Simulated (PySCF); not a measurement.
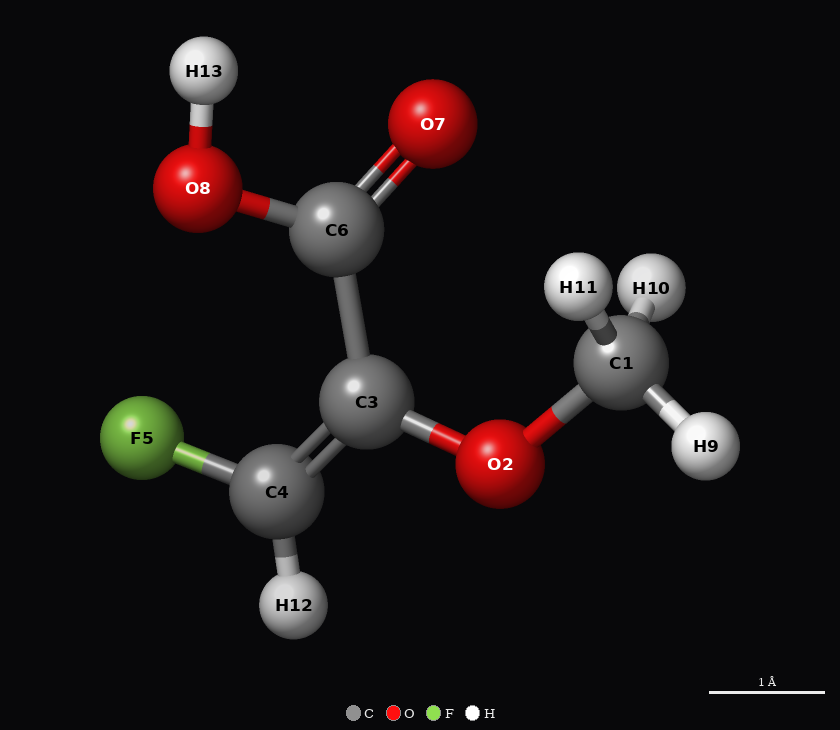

The view is orthographic, and the bar gives the scale. Geometry: a distorted geometry made from a computed GFN2-xTB structure, not a minimum.

Reconstruct the coordinates (Å) as seen: x to the right, y up, z towards the viewer, origin at the mean of the atomic positions.

```xyz
13
C4H5FO3
C    1.86  -0.21   0.73
O    0.80  -1.10   0.17
C   -0.36  -0.56  -0.29
C   -1.15  -1.34  -1.07
F   -2.33  -0.87  -1.48
C   -0.63   0.95  -0.06
O    0.21   1.87  -0.13
O   -1.84   1.31   0.27
H    2.60  -0.94   1.20
H    2.13   0.44  -0.15
H    1.49   0.45   1.59
H   -1.00  -2.33  -1.28
H   -1.79   2.34   0.50
```

Cost: the PBE0/pcSseg-1 NMR shielding run behind this (13 atoms in its input) took 20 s on one thread (processor not recorded).
